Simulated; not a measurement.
## Nudged elastic band, with input and output: CH$_{6}$BNSi

- system: CH$_{6}$BNSi, SMILES NB1C[SiH2]1
- method: RKS BHLYP/def2-SVP

It belongs to a series of runs on one base structure; here: band between the two ends. Figures and captions count atoms from 1; the log counts them from 0 in places.

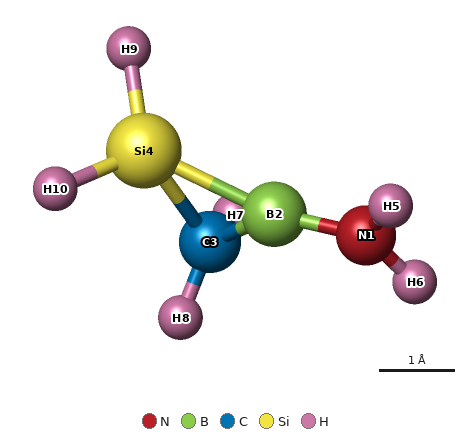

Fig. 1: The input geometry (ball-and-stick view, seen at a tilt; atoms are numbered from 1 in the order of the input).

### Input
```yaml
crystal:
  periodic: [false, false, false]
  atoms:
    - { symbol: "N", position_ang: [-1.542328, 0.46614, -1.030274] }
    - { symbol: B, position_ang: [-0.421048, 0.198729, -0.283493] }
    - { symbol: C, position_ang: [0.394726, -1.035162, 0.223852] }
    - { symbol: Si, position_ang: [1.140534, 0.622877, 0.804342] }
    - { symbol: H, position_ang: [-1.869845, 1.397944, -1.213903] }
    - { symbol: H, position_ang: [-2.107941, -0.257786, -1.442167] }
    - { symbol: H, position_ang: [-0.065273, -1.684888, 0.971822] }
    - { symbol: H, position_ang: [0.957342, -1.613635, -0.512554] }
    - { symbol: H, position_ang: [1.061787, 0.91435, 2.25121] }
    - { symbol: H, position_ang: [2.452047, 0.991442, 0.231177] }
basis:
  gaussian: { orbitals: def2-SVP }
hamiltonian:
  xc: { name: BHLYP }
neb:
  order_check: false
  images: 5
  f_tol: 0.05
  max_iterations: 60
  final_atoms:
    - { symbol: "N", position_ang: [-1.5425466, 0.46610802, -1.03033738] }
    - { symbol: B, position_ang: [-0.42126157, 0.19850078, -0.28374837] }
    - { symbol: C, position_ang: [0.39464997, -1.03510906, 0.22381653] }
    - { symbol: Si, position_ang: [1.14027183, 0.62282619, 0.80422821] }
    - { symbol: H, position_ang: [-2.10807764, -0.25761246, -1.44272158] }
    - { symbol: H, position_ang: [-1.86931454, 1.39839059, -1.21303096] }
    - { symbol: H, position_ang: [-0.06500685, -1.6849627, 0.97189888] }
    - { symbol: H, position_ang: [0.95771455, -1.6134022, -0.51238685] }
    - { symbol: H, position_ang: [1.06172947, 0.91410291, 2.25109232] }
    - { symbol: H, position_ang: [2.45184238, 0.99116891, 0.2312012] }
  initial_path:
    images:
      - { positions_ang: [[-1.542328, 0.46614, -1.030274], [-0.421048, 0.198729, -0.283493], [0.394726, -1.035162, 0.223852], [1.140534, 0.622877, 0.804342], [-1.869845, 1.397944, -1.213903], [-2.107941, -0.257786, -1.442167], [-0.065273, -1.684888, 0.971822], [0.957342, -1.613635, -0.512554], [1.061787, 0.91435, 2.25121], [2.452047, 0.991442, 0.231177]] }
      - { positions_ang: [[-1.546301, 0.46650116, -1.02448951], [-0.42145553, 0.20351921, -0.28014638], [0.41353925, -1.03126251, 0.19692595], [1.11466964, 0.63602979, 0.81929066], [-1.76685813, 1.15952664, -1.47512523], [-2.23312342, -0.01855721, -1.16768783], [-0.02954347, -1.70968292, 0.92287473], [0.99137513, -1.58310118, -0.54237867], [1.04652769, 0.86175444, 2.2706178], [2.43117083, 1.01528356, 0.28013046]] }
      - { positions_ang: [[-1.550274, 0.46686233, -1.01870501], [-0.42186306, 0.20830942, -0.27679977], [0.4323525, -1.02736301, 0.16999991], [1.08880528, 0.64918258, 0.83423932], [-1.66387126, 0.92110928, -1.73634745], [-2.35830584, 0.22067158, -0.89320865], [0.00618607, -1.73447784, 0.87392747], [1.02540827, -1.55256735, -0.57220333], [1.03126838, 0.80915888, 2.2900256], [2.41029467, 1.03912513, 0.32908392]] }
      - { positions_ang: [[-1.554247, 0.46722349, -1.01292052], [-0.42227059, 0.21309963, -0.27345315], [0.45116576, -1.02346352, 0.14307386], [1.06294091, 0.66233537, 0.84918798], [-1.56088439, 0.68269192, -1.99756968], [-2.48348826, 0.45990037, -0.61872948], [0.0419156, -1.75927276, 0.8249802], [1.0594414, -1.52203353, -0.602028], [1.01600907, 0.75656333, 2.3094334], [2.3894185, 1.06296669, 0.37803739]] }
      - { positions_ang: [[-1.55034687, 0.46685167, -1.01872614], [-0.42193425, 0.20823335, -0.27688489], [0.43232716, -1.02734536, 0.16998808], [1.08871789, 0.64916565, 0.83420139], [-1.74328214, 0.36925712, -1.81262031], [-2.27876368, 0.77273044, -0.81682997], [0.00627478, -1.73450274, 0.87395309], [1.02553245, -1.55248975, -0.57214761], [1.0312492, 0.80907652, 2.28998637], [2.41022646, 1.0390341, 0.32909199]] }
      - { positions_ang: [[-1.54644674, 0.46647985, -1.02453176], [-0.42159791, 0.20336707, -0.28031663], [0.41348856, -1.03122721, 0.1969023], [1.11449486, 0.63599592, 0.8192148], [-1.92567989, 0.05582233, -1.62767094], [-2.07403911, 1.08556052, -1.01493047], [-0.02936603, -1.70973272, 0.92292599], [0.9916235, -1.58294598, -0.54226723], [1.04648934, 0.86158972, 2.27053934], [2.43103442, 1.0151015, 0.28014659]] }
      - { positions_ang: [[-1.5425466, 0.46610802, -1.03033738], [-0.42126157, 0.19850078, -0.28374837], [0.39464997, -1.03510906, 0.22381653], [1.14027183, 0.62282619, 0.80422821], [-2.10807764, -0.25761246, -1.44272158], [-1.86931454, 1.39839059, -1.21303096], [-0.06500685, -1.6849627, 0.97189888], [0.95771455, -1.6134022, -0.51238685], [1.06172947, 0.91410291, 2.25109232], [2.45184238, 0.99116891, 0.2312012]] }
```

Run on 1 thread of Arm Neoverse V1, 24 GiB of memory available, shared host.

Run as:
```bash
dft run input.yaml --threads 1 --pin off --max-ram 2048MiB --backend cpu --events-out ev --progress --plain --runs-dir out
```

### Log
```
Engine: dft, aarch64-unknown-linux-gnu
Functional definition: BHLYP
  parameter a = 0.5
  exchange = (1 - a)*b88_x + a*exact_x
  correlation = lyp_c
987 factors; integrals over basis functions are off by at most 4.0e-4 eV
mean field evaluation 1: about -11165.2787 eV, gradient 5.2e1 eV
mean field evaluation 2: about -11165.3295 eV, gradient 5.0e1 eV
mean field evaluation 4: about -11171.4305 eV, gradient 1.0e0 eV
mean field evaluation 8: about -11171.4852 eV, gradient 4.4e-2 eV
mean field -11171.48524484 eV, -410.5445104431 hartree, gradient 6.8e-5 eV, S^2 0.000000; 0 other end points of the search recorded, 0 dependent functions left out
the calculation of the forces begins
reference -11171.48541971 eV, -410.5445168695 hartree; 19, 19 occupied and 71, 71 virtual orbitals, 987 factors
987 factors; integrals over basis functions are off by at most 6.5e-4 eV
mean field evaluation 16: about -11165.2790 eV, gradient 5.2e1 eV
mean field -11171.48524009 eV, -410.5445102687 hartree, gradient 6.8e-5 eV, S^2 0.000000; 0 other end points of the search recorded, 0 dependent functions left out
[... from here on the field's lines of each further geometry are left out, up to the last ...]
NEB iter   1: max|band force component| = 1.653e1 eV/Å  barrier→ = 4.0687 eV  barrier← = 4.0687 eV  Δτ_max = 0.1775 Å  (188 SCF iters)
NEB iter   2: max|band force component| = 1.503e0 eV/Å  barrier→ = 1.4339 eV  barrier← = 1.4339 eV  Δτ_max = 0.0940 Å  (161 SCF iters)
NEB iter   3: max|band force component| = 8.466e-1 eV/Å  barrier→ = 1.3749 eV  barrier← = 1.3749 eV  Δτ_max = 0.1773 Å  (164 SCF iters)
NEB iter   4: max|band force component| = 5.238e-1 eV/Å  barrier→ = 1.2822 eV  barrier← = 1.2822 eV  Δτ_max = 0.0697 Å  (159 SCF iters)
NEB iter   5: max|band force component| = 3.232e-1 eV/Å  barrier→ = 1.2489 eV  barrier← = 1.2489 eV  CI = image 3  Δτ_max = 0.0459 Å  (161 SCF iters)
NEB iter   6: max|band force component| = 7.884e-2 eV/Å  barrier→ = 1.2419 eV  barrier← = 1.2419 eV  CI = image 3  Δτ_max = 0.0183 Å  (162 SCF iters)
the calculation of the forces begins
reference -11171.34768160 eV, -410.5394550873 hartree; 19, 19 occupied and 71, 71 virtual orbitals, 987 factors
987 factors; integrals over basis functions are off by at most 4.6e-4 eV
mean field -11170.24390407 eV, -410.4988920112 hartree, gradient 1.2e-5 eV, S^2 0.000000; 1 other end points of the search recorded, 0 dependent functions left out
the calculation of the forces begins
reference -11170.24407916 eV, -410.4988984459 hartree; 19, 19 occupied and 71, 71 virtual orbitals, 987 factors
NEB iter   7: max|band force component| = 4.414e-2 eV/Å  barrier→ = 1.2413 eV  barrier← = 1.2413 eV  CI = image 3  Δτ_max = 0.0000 Å  (268 SCF iters)
```

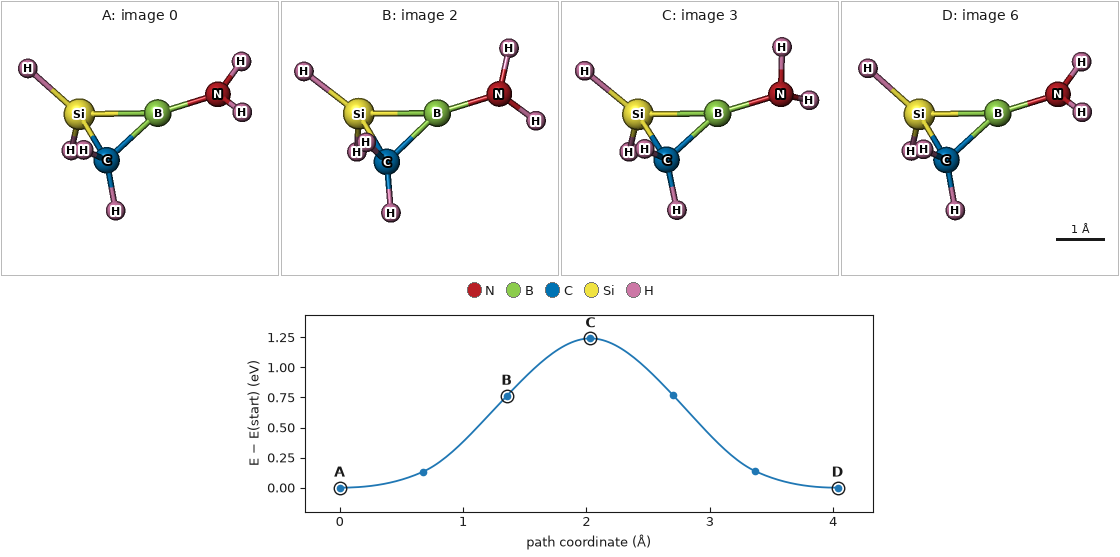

Fig. 2: Images of the last band (counted from 0; ball-and-stick, seen at a tilt) above the energy along the path; the line is a cubic interpolation that uses the forces. The highest image is number 3, 1.241 eV above the start and 1.241 eV above the end (the climbing image); start and end have the same energy. The path is 4.04 Å long. The band converged in 7 iterations.

```
Total energy: -11170.24407916 eV, -410.4988984459 hartree
Atom 0 at    -1.657194     0.214295    -1.112258 Å, force     0.009985    -0.025134     0.020033 eV/Å
Atom 1 at    -0.461858     0.058018    -0.320287 Å, force     0.004143     0.017859    -0.011255 eV/Å
Atom 2 at     0.484937    -1.062064     0.164052 Å, force    -0.009561     0.009082     0.036712 eV/Å
Atom 3 at     1.046951     0.638865     0.835793 Å, force     0.004435    -0.023170    -0.024298 eV/Å
Atom 4 at    -1.482461     0.872115    -1.865237 Å, force    -0.004410     0.011358    -0.019842 eV/Å
Atom 5 at    -2.374102     0.674256    -0.560015 Å, force    -0.015830     0.010300     0.000040 eV/Å
Atom 6 at     0.070519    -1.812584     0.844333 Å, force    -0.003160    -0.006870    -0.007358 eV/Å
Atom 7 at     1.102254    -1.543840    -0.601039 Å, force     0.011876     0.005781    -0.001214 eV/Å
Atom 8 at     0.926948     0.835273     2.296983 Å, force     0.000793    -0.007650     0.006560 eV/Å
Atom 9 at     2.344009     1.125678     0.317686 Å, force     0.001730     0.008444     0.000621 eV/Å
Dipole moment:    -0.183659     0.176205    -0.103821 e Å
this run last wrote the band of iteration 7 to [file]
```

### The last band as extended XYZ (Å, eV, eV/Å)
```
10
Properties=species:S:1:pos:R:3:forces:R:3 image=0 energy=-11171.48524
N    -1.5423    0.4661   -1.0303    0.0023  -0.0013  -0.0005
B    -0.4210    0.1987   -0.2835   -0.0009   0.0018   0.0029
C     0.3947   -1.0352    0.2239   -0.0021   0.0003  -0.0006
Si    1.1405    0.6229    0.8043    0.0013  -0.0007  -0.0015
H    -1.8698    1.3979   -1.2139   -0.0007   0.0003   0.0000
H    -2.1079   -0.2578   -1.4422   -0.0001  -0.0003  -0.0006
H    -0.0653   -1.6849    0.9718    0.0002  -0.0001   0.0002
H     0.9573   -1.6136   -0.5126    0.0005  -0.0001   0.0003
H     1.0618    0.9143    2.2512    0.0001  -0.0006  -0.0003
H     2.4520    0.9914    0.2312   -0.0006   0.0006   0.0001
10
Properties=species:S:1:pos:R:3:forces:R:3 image=1 energy=-11171.35161
N    -1.5477    0.4541   -1.0238    0.0517   0.0707   0.1058
B    -0.3878    0.1418   -0.3515    0.0038   0.0484   0.0038
C     0.3977   -1.0608    0.2566   -0.0371   0.0003  -0.0027
Si    1.1541    0.6140    0.7486    0.0509   0.0120  -0.0350
H    -1.6885    1.3592   -1.4315   -0.1352   0.1903   0.2002
H    -2.3590   -0.1350   -1.0670    0.0602  -0.3133  -0.2890
H     0.0391   -1.8453    0.9226   -0.0551   0.0302   0.0341
H     0.9932   -1.4850   -0.5645   -0.0189  -0.0160   0.0484
H     0.8608    1.0056    2.1472    0.0111   0.0731  -0.0549
H     2.5380    0.9515    0.3633    0.0687  -0.0956  -0.0107
10
Properties=species:S:1:pos:R:3:forces:R:3 image=2 energy=-11170.72143
N    -1.5580    0.3455   -1.1187    0.1620   0.2323   0.0138
B    -0.4037    0.0899   -0.3635    0.0826   0.0557  -0.0882
C     0.4200   -1.0709    0.2555   -0.1198  -0.0270   0.1679
Si    1.1210    0.6230    0.7628    0.1607  -0.0246  -0.1462
H    -1.5378    1.1602   -1.7039   -0.1154   0.4829   0.2929
H    -2.4713    0.2333   -0.7131   -0.1468  -0.7388  -0.2800
H     0.0815   -1.8717    0.9087    0.0035  -0.0926   0.1276
H     1.0144   -1.4802   -0.5807   -0.1693   0.0997   0.0552
H     0.8648    0.9204    2.1972   -0.0891   0.1590  -0.1836
H     2.4691    1.0506    0.3557    0.2316  -0.1467   0.0406
10
Properties=species:S:1:pos:R:3:forces:R:3 image=3 energy=-11170.24390
N    -1.6572    0.2143   -1.1123    0.0100  -0.0251   0.0200
B    -0.4619    0.0580   -0.3203    0.0041   0.0179  -0.0113
C     0.4849   -1.0621    0.1641   -0.0096   0.0091   0.0367
Si    1.0470    0.6389    0.8358    0.0044  -0.0232  -0.0243
H    -1.4825    0.8721   -1.8652   -0.0044   0.0114  -0.0198
H    -2.3741    0.6743   -0.5600   -0.0158   0.0103   0.0000
H     0.0705   -1.8126    0.8443   -0.0032  -0.0069  -0.0074
H     1.1023   -1.5438   -0.6010    0.0119   0.0058  -0.0012
H     0.9269    0.8353    2.2970    0.0008  -0.0076   0.0066
H     2.3440    1.1257    0.3177    0.0017   0.0084   0.0006
10
Properties=species:S:1:pos:R:3:forces:R:3 image=4 energy=-11170.71414
N    -1.6392    0.3313   -0.9999    0.0246   0.2346   0.1718
B    -0.4838    0.0793   -0.2453   -0.0517   0.0475   0.1127
C     0.5111   -1.0554    0.1249    0.1124   0.0093  -0.1576
Si    1.0377    0.6088    0.8842   -0.0741  -0.0650   0.1798
H    -1.5947    0.3877   -2.0031   -0.2250  -0.7663  -0.1515
H    -2.2597    1.0359   -0.6449    0.1887   0.5200  -0.1303
H    -0.0079   -1.6868    0.8665   -0.0309   0.1273  -0.1619
H     1.1081   -1.6684   -0.5459    0.1351  -0.0808  -0.0509
H     1.0651    0.8350    2.3379    0.1422  -0.1815   0.1907
H     2.2633    1.1328    0.2256   -0.2213   0.1549  -0.0027
10
Properties=species:S:1:pos:R:3:forces:R:3 image=5 energy=-11171.34751
N    -1.5494    0.4544   -1.0227    0.0944   0.1009  -0.0011
B    -0.4708    0.1351   -0.2295    0.0010   0.0351   0.0184
C     0.4651   -1.0527    0.1589   -0.0243   0.0071  -0.0048
Si    1.0657    0.6038    0.8782    0.0085   0.0035   0.0280
H    -1.8463   -0.0712   -1.8246   -0.2168  -0.3536   0.1384
H    -2.0481    1.3167   -0.9045    0.1366   0.2079  -0.1791
H    -0.0543   -1.6226    0.9420    0.0185  -0.0103  -0.0512
H     1.0283   -1.7163   -0.4968    0.0134   0.0363  -0.0535
H     1.1616    0.8142    2.3354    0.0276  -0.1227   0.0656
H     2.2481    1.1387    0.1637   -0.0588   0.0957   0.0394
10
Properties=species:S:1:pos:R:3:forces:R:3 image=6 energy=-11171.48524
N    -1.5425    0.4661   -1.0303    0.0048   0.0018   0.0006
B    -0.4213    0.1985   -0.2837    0.0017   0.0009   0.0064
C     0.3947   -1.0351    0.2238   -0.0008  -0.0039  -0.0013
Si    1.1403    0.6228    0.8042    0.0012   0.0012  -0.0012
H    -2.1081   -0.2576   -1.4427   -0.0016   0.0026  -0.0006
H    -1.8693    1.3984   -1.2130   -0.0042  -0.0033  -0.0032
H    -0.0650   -1.6850    0.9719   -0.0007   0.0002  -0.0008
H     0.9577   -1.6134   -0.5124   -0.0001  -0.0006   0.0000
H     1.0617    0.9141    2.2511   -0.0005   0.0000   0.0007
H     2.4518    0.9912    0.2312    0.0003   0.0011  -0.0006
```

### Summary

- outcome: converged
- highest image above the start: 1.241 eV
- highest image above the end: 1.241 eV
- wall time: 2.4 min
- peak memory: 0.17 GiB

Whether the highest image is a saddle point, and of what order, was not checked.
